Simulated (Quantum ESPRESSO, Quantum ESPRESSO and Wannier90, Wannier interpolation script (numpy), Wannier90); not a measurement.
**2H MoBrI monolayer: anisotropy of the anomalous Hall effect**

The moments of 2H MoBrI monolayer are set along different axes. Does the Hall vector follow them, and does its size change?

Main program and level: Quantum ESPRESSO and Wannier90; PBE, plane waves, spinors with spin–orbit coupling; Wannier interpolation.

## Step 1: The starting structure

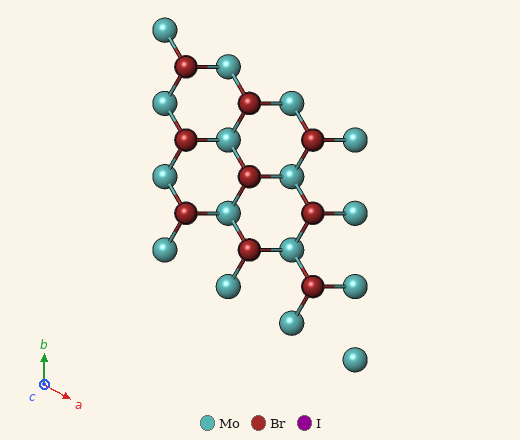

The starting structure, seen from above (molybdenum teal, bromine red, iodine purple). 3×3×1 cells are drawn. Bonds to atoms that aren't drawn are left out. Some periodic images of atoms are drawn too.

The cell holds 3 atoms: 1 Mo, 1 Br and 1 I. Cell: a = 3.612 Å, b = 3.612 Å, c = 16.670 Å, α = 90.0°, β = 90.0°, γ = 120.0°. own sheet built from covalent radii, 13 A of vacuum; start for a relaxation. Vacuum lies along c.

Structure file:

```cif
data_structure
_symmetry_space_group_name_H-M 'P 1'
_symmetry_Int_Tables_number 1
_cell_length_a 3.6118
_cell_length_b 3.6118
_cell_length_c 16.6700
_cell_angle_alpha 90.000
_cell_angle_beta 90.000
_cell_angle_gamma 120.000
_cell_volume 188.33
loop_
_atom_site_label
_atom_site_type_symbol
_atom_site_fract_x
_atom_site_fract_y
_atom_site_fract_z
_atom_site_occupancy
Mo1 Mo 0.00000 0.00000 0.50564 1
Br2 Br 0.33333 0.66667 0.60713 1
I3 I 0.33333 0.66667 0.38723 1
```

 

## Step 2: Coarse relaxation

The built sheet is only a guess, so atoms and in-plane cell are relaxed first, cheaply: no spin–orbit coupling and a coarse mesh. The height of the cell is held.

Input file relax.in:

```
&control
  calculation = 'vc-relax', prefix = 'w', outdir = './tmp', pseudo_dir = './pseudo', forc_conv_thr = 2e-03, etot_conv_thr = 1e-5, nstep = 45
/
&system
  ibrav = 0, nat = 3, ntyp = 3
  ecutwfc = 72
  occupations = 'smearing', smearing = 'fd', degauss = 0.003675
  nspin = 2
  starting_magnetization(1) = 0.214
/
&electrons
  conv_thr = 1e-09, mixing_beta = 0.4, electron_maxstep = 100
/
&ions
/
&cell
  cell_dofree = '2Dxy', press_conv_thr = 2.0
/
CELL_PARAMETERS angstrom
 3.6117900000 0.0000000000 0.0000000000
 -1.8058950000 3.1279020000 0.0000000000
 0.0000000000 0.0000000000 16.6700000000
ATOMIC_SPECIES
 Mo 1.0 Mo.upf
 Br 1.0 Br.upf
 I 1.0 I.upf
ATOMIC_POSITIONS crystal
 Mo 0.0000000000 0.0000000000 0.5056438300
 Br 0.3333333300 0.6666666700 0.6071274400
 I 0.3333333300 0.6666666700 0.3872287300
K_POINTS automatic
 5 5 1 0 0 0
```

Run with:

```console
> OMP_NUM_THREADS=1 mpirun -n 4 pw.x -nk 4 -in relax.in > relax.out
```

Output:

```text
[excerpt: banner, timings and solver notes left out]
Program PWSCF v.7.5 starts
     bravais-lattice index     =            0
     lattice parameter (alat)  =       6.8253  a.u.
     unit-cell volume          =    1270.8896 (a.u.)^3
     number of atoms/cell      =            3
     number of atomic types    =            3
     number of electrons       =        28.00
     number of Kohn-Sham states=           18
[...]
Called by *egterg:
     Called by h_psi:
                                        0.00s GPU  (    1972 calls)
     General routines
     Parallel routines
=------------------------------------------------------------------------------=
   JOB DONE.
=------------------------------------------------------------------------------=
=------------------------------------------------------------------------------=
   JOB DONE.
=------------------------------------------------------------------------------=
[key lines of the parts left out:]
!    total energy              =    -197.83817024 Ry
total magnetization       =     2.00 Bohr mag/cell
the Fermi energy is     1.6864 ev
convergence has been achieved in  16 iterations
```

It took 4.4 min on 4 MPI ranks of Arm Neoverse V1, shared host.

Over 12 geometries the lattice constant goes from 3.612 to 3.677 Å and the thickness between the outer atoms from 3.67 to 3.52 Å; the total force ends at 0.024 eV/Å.

## Step 3: Relaxation

A finer mesh and a tighter force limit carry the relaxation on; a new start also renews the basis for the changed cell.

Input file relax.in:

```
&control
  calculation = 'vc-relax', prefix = 'w', outdir = './tmp', pseudo_dir = './pseudo', forc_conv_thr = 4e-04, etot_conv_thr = 1e-5, nstep = 45
/
&system
  ibrav = 0, nat = 3, ntyp = 3
  ecutwfc = 72
  occupations = 'smearing', smearing = 'fd', degauss = 0.003675
  nspin = 2
  starting_magnetization(1) = 0.214
/
&electrons
  conv_thr = 1e-09, mixing_beta = 0.4, electron_maxstep = 100
/
&ions
/
&cell
  cell_dofree = '2Dxy', press_conv_thr = 0.5
/
CELL_PARAMETERS angstrom
 3.6773067574 0.0000000000 0.0000000000
 -1.8386533787 3.1846410694 0.0000000000
 0.0000000000 0.0000000000 16.6700000000
ATOMIC_SPECIES
 Mo 1.0 Mo.upf
 Br 1.0 Br.upf
 I 1.0 I.upf
ATOMIC_POSITIONS crystal
 Mo 0.0000000000 0.0000000000 0.5011717914
 Br 0.3333333333 0.6666666667 0.6048933422
 I 0.3333333333 0.6666666667 0.3939348663
K_POINTS automatic
 7 7 1 0 0 0
```

Output:

```text
[excerpt: banner, timings and solver notes left out]
[banner, memory and clock lines left out]
     bravais-lattice index     =            0
     lattice parameter (alat)  =       6.9491  a.u.
     unit-cell volume          =    1317.4148 (a.u.)^3
     number of atoms/cell      =            3
     number of atomic types    =            3
     number of electrons       =        28.00
[...]
0.00000068  -0.00000000   0.00000000            0.10       -0.00        0.00
   0.00000000   0.00000068   0.00000000            0.00        0.10        0.00
  -0.00000000  -0.00000000  -0.00000396           -0.00       -0.00       -0.58
     XML data file, charge density, pseudopotentials, collected wavefunctions
                                        0.00s GPU  (    1164 calls)
                                        0.00s GPU  (    1164 calls)
[key lines of the parts left out:]
!    total energy              =    -197.83791274 Ry
total magnetization       =     2.00 Bohr mag/cell
the Fermi energy is     1.7043 ev
convergence has been achieved in  16 iterations
```

Run time: 2.4 min. Hardware: 4 MPI ranks; 9.5 min of CPU time.

Over 5 geometries the lattice constant goes from 3.677 to 3.679 Å and the thickness between the outer atoms from 3.52 to 3.52 Å; the total force ends at 0.0079 eV/Å.

## Step 4: The state with spin–orbit coupling, Quantum ESPRESSO

Anomalous and spin Hall currents need spin–orbit coupling here, so the states are spinors from the start. The run fixes the density and the energy scale for the windows of the Wannier step. With the coupling on, the direction of the moments lowers the symmetry and decides which components may be finite.

Starting order: parallel moments, majority spin along (0.00, 0.00, 1.00).

Input file scf.in:

```
&control
  calculation = 'scf', prefix = 'w', outdir = './tmp', pseudo_dir = './pseudo'
/
&system
  ibrav = 0, nat = 3, ntyp = 3
  ecutwfc = 68
  occupations = 'smearing', smearing = 'fd', degauss = 0.003675
  nbnd = 39
  noncolin = .true., lspinorb = .true.
  starting_magnetization(1) = 0.214, angle1(1) = 0.0000, angle2(1) = 0.0000
/
&electrons
  conv_thr = 1e-09, mixing_beta = 0.4, mixing_mode = 'plain', electron_maxstep = 100
/
CELL_PARAMETERS angstrom
 3.67882828 0.00000000 0.00000000
 -1.83941414 3.18595874 0.00000000
 0.00000000 0.00000000 16.67000000
ATOMIC_SPECIES
 Mo 1.0 Mo.upf
 Br 1.0 Br.upf
 I 1.0 I.upf
ATOMIC_POSITIONS crystal
 Mo 0.00000000 0.00000000 0.50133670
 Br 0.33333333 0.66666667 0.60476283
 I 0.33333333 0.66666667 0.39390047
K_POINTS automatic
 7 7 1 0 0 0
```

Run with:

```console
> OMP_NUM_THREADS=1 mpirun -n 4 pw.x -nk 4 -in scf.in > scf.out
```

Output:

```text
[excerpt: banner, timings and solver notes left out]
[banner, memory and clock lines left out]
     bravais-lattice index     =            0
     lattice parameter (alat)  =       6.9520  a.u.
     unit-cell volume          =    1318.5053 (a.u.)^3
     number of atoms/cell      =            3
     number of atomic types    =            3
     number of electrons       =        28.00
[...]
xc contribution           =     -38.97071637 Ry
     ewald contribution        =     182.96627907 Ry
     total magnetization       =    -0.00     0.00     1.99 Bohr mag/cell
     absolute magnetization    =     2.03 Bohr mag/cell
     convergence has been achieved in  14 iterations
     XML data file, charge density, pseudopotentials, collected wavefunctions
                                        0.00s GPU  (     231 calls)
                                        0.00s GPU  (     231 calls)
[key lines of the parts left out:]
!    total energy              =    -197.84861789 Ry
the Fermi energy is     1.7050 ev
```

It took 100 s on 4 MPI ranks.

Read from the output:

```yaml
fermi_energy: 1.705 eV
magnetization: 0, 0, 1.99 μB
absolute_magnetization: 2.03 μB
```

The run ends ferromagnetic, in the typed pattern.

## Step 5: Non-self-consistent run

This interface needs every point of a uniform mesh, without symmetry, and many empty states for the outer window.

Input file nscf.in:

```
&control
  calculation = 'nscf', prefix = 'w', outdir = './tmp', pseudo_dir = './pseudo', verbosity = 'low'
/
&system
  ibrav = 0, nat = 3, ntyp = 3
  ecutwfc = 68
  occupations = 'smearing', smearing = 'fd', degauss = 0.003675
  nbnd = 102
  noncolin = .true., lspinorb = .true.
  starting_magnetization(1) = 0.214, angle1(1) = 0.0000, angle2(1) = 0.0000
  nosym = .true., noinv = .true.
/
&electrons
  conv_thr = 1e-09, mixing_beta = 0.4, mixing_mode = 'plain', electron_maxstep = 100, diago_full_acc = .true.
/
CELL_PARAMETERS angstrom
 3.67882828 0.00000000 0.00000000
 -1.83941414 3.18595874 0.00000000
 0.00000000 0.00000000 16.67000000
ATOMIC_SPECIES
 Mo 1.0 Mo.upf
 Br 1.0 Br.upf
 I 1.0 I.upf
ATOMIC_POSITIONS crystal
 Mo 0.00000000 0.00000000 0.50133670
 Br 0.33333333 0.66666667 0.60476283
 I 0.33333333 0.66666667 0.39390047
K_POINTS crystal
16
 0.0000000000 0.0000000000 0.0000000000 0.06250000
 0.0000000000 0.2500000000 0.0000000000 0.06250000
 0.0000000000 0.5000000000 0.0000000000 0.06250000
 ... (the rest of the uniform mesh)
```

Run with:

```console
> OMP_NUM_THREADS=1 mpirun -n 4 pw.x -nk 4 -in nscf.in > nscf.out
```

Output:

```text
[excerpt: banner, timings and solver notes left out]
[banner, memory and clock lines left out]
     bravais-lattice index     =            0
     lattice parameter (alat)  =       6.9520  a.u.
     unit-cell volume          =    1318.5053 (a.u.)^3
     number of atoms/cell      =            3
     number of atomic types    =            3
     number of electrons       =        28.00
     number of Kohn-Sham states=          102
     kinetic-energy cutoff     =      68.0000  Ry
     charge density cutoff     =     272.0000  Ry
[...]
12.4938  12.5989  12.6523  12.7716  12.9325  13.0747  13.1983  13.3296
    13.6426  13.8562  14.6118  14.7006  15.5841  15.7299  15.7790  15.8786
    16.0498  16.1755  16.2543  16.2871  16.4123  16.5962  16.8517  16.9962
    17.2733  17.5126  17.8325  17.9881  18.1080  18.2414  18.5594  18.6504
    18.7643  18.9216  19.0415  19.2164  19.8418  19.9764
     the Fermi energy is     1.7241 ev
     (compare with:     1.7050 eV, computed in scf)
     XML data file, pseudopotentials, collected wavefunctions
                                        0.00s GPU  (     319 calls)
                                        0.00s GPU  (     319 calls)
```

Elapsed: 5.1 min, on 4 MPI ranks.

## Step 6: The interface to Wannier90

Overlaps between neighbouring points give spreads and the position operator; the spin matrices serve the spin current.

Input file pw2wan.in:

```
&inputpp
  outdir = './tmp', prefix = 'w', seedname = 'w'
  write_mmn = .true., write_amn = .true., write_spn = .true., spn_formatted = .true.
/
```

Run with:

```console
> OMP_NUM_THREADS=1 mpirun -n 4 pw2wannier90.x -in pw2wan.in > pw2wannier90.out
```

Output:

```text
[excerpt: banner, timings and solver notes left out]
[banner, memory and clock lines left out]
     Reading nscf_save data
     ./tmp/w.save/
     IMPORTANT: XC functional enforced from input :
     Exchange-correlation= PBE
                           (   1   4   3   4   0   0   0)
     Any further DFT definition will be discarded
     Please, verify this is what you really want
     Reading collected, re-writing distributed wavefunctions
      Spin CASE ( non-collinear )
  Wannier mode is: standalone
  -----------------
  *** Reading nnkp
  -----------------
[...]
0.000000    0.000000    2.271739  2  1  1    1.000000
[... cut ...]
  *** Compute  A projections
  Number of local k points =       16
  AMN calculated
  ---------------
  *** Compute  M
  ---------------
  Number of local k points =       16
  MMN calculated
  ------------------
  *** Compute  Spin
  ------------------
  Number of local k points =       16
  SPIN calculated
  *** Orbital terms are not computed
  *** SHC terms are not computed
  ----------------
  *** Write bands
  ----------------
  *** Plot info is not printed
  *** Parity info is not printed
  ------------
  *** Stop pp
  ------------
     Internal routines:
     Internal routines:
```

Wall time 39 s (4 MPI ranks).

## Step 7: Wannier90

The subspace is chosen for smoothness across the zone with the frozen states kept; with no localisation steps the functions are the projections of the trial orbitals on that subspace.

Input file w.win:

```
num_wann = 28
num_bands = 94
exclude_bands = 1-8
dis_win_max = 19.05
dis_froz_max = 4.62
dis_num_iter = 100
dis_conv_tol = 1e-7
dis_mix_ratio = 0.8
num_iter = 0
conv_tol = 1e-6
conv_window = 4
num_print_cycles = 50
guiding_centres = true
spinors = true
spn_formatted = true
write_u_matrices = true
begin projections
f=0.000000,0.000000,0.501337:s;d
f=0.333333,0.666667,0.604763:s;p
f=0.333333,0.666667,0.393900:s;p
end projections
begin unit_cell_cart
ang
 3.67882828 0.00000000 0.00000000
 -1.83941414 3.18595874 0.00000000
 0.00000000 0.00000000 16.67000000
end unit_cell_cart
begin atoms_frac
Mo 0.00000000 0.00000000 0.50133670
Br 0.33333333 0.66666667 0.60476283
I 0.33333333 0.66666667 0.39390047
end atoms_frac
mp_grid = 4 4 1
begin kpoints
 0.0000000000 0.0000000000 0.0000000000
 0.0000000000 0.2500000000 0.0000000000
 0.0000000000 0.5000000000 0.0000000000
 ... (the rest of the uniform mesh)
end kpoints
```

Run with:

```console
> OMP_NUM_THREADS=1 mpirun -n 4 wannier90.x w > wannier90.out
```

Output:

```text
[excerpt: banners, tables of k-points and intermediate centres left out]
                                    SYSTEM
                                    ------
                              Lattice Vectors (Ang)
                    a_1     3.678828   0.000000   0.000000
                    a_2    -1.839414   3.185959   0.000000
                    a_3     0.000000   0.000000  16.670000
                   Unit Cell Volume:     195.38232  (Ang^3)
                        Reciprocal-Space Vectors (Ang^-1)
                    b_1     1.707931   0.986074  -0.000000
[...]
 All done: wannier90 exiting
```

Wannier90's subspace iteration was stopped at its cap, which is common practice; the check of the interpolation is the first test of the model.

Numbers from this step:

| Item | Value |
| --- | --- |
| gauge-invariant spread | 37.06 Å² |
| diagonal spread | 0.3382 Å² |
| off-diagonal spread | 12.95 Å² |
| total spread | 50.35 Å² |

Interpolated by postw90 (geninterp) along a path through the zone, the model misses the run's bands near the Fermi energy by 27 meV r.m.s. (96 meV at most).

(Part 1 of 2 ends here.)

[Logs and program files are shortened in this print: banners, set-up blocks, solver, clock and traceback lines can be left out without a mark of their own.]

[Logs are printed without paths, hosts, clocks, repeated set-up lines and the standing remarks that a program may print on its own settings, such as how far it seeks lower states.]

[Hosts, paths, dates, database ids (printed as entryN), source tags and the programs' standing remarks are cut or masked in the printed files.]

[Where a cell is said to come from a database of computed structures, the database is the Materials Project.]

[Lattice constants of own cells that a recipe calls measured were typed without a cited source.]
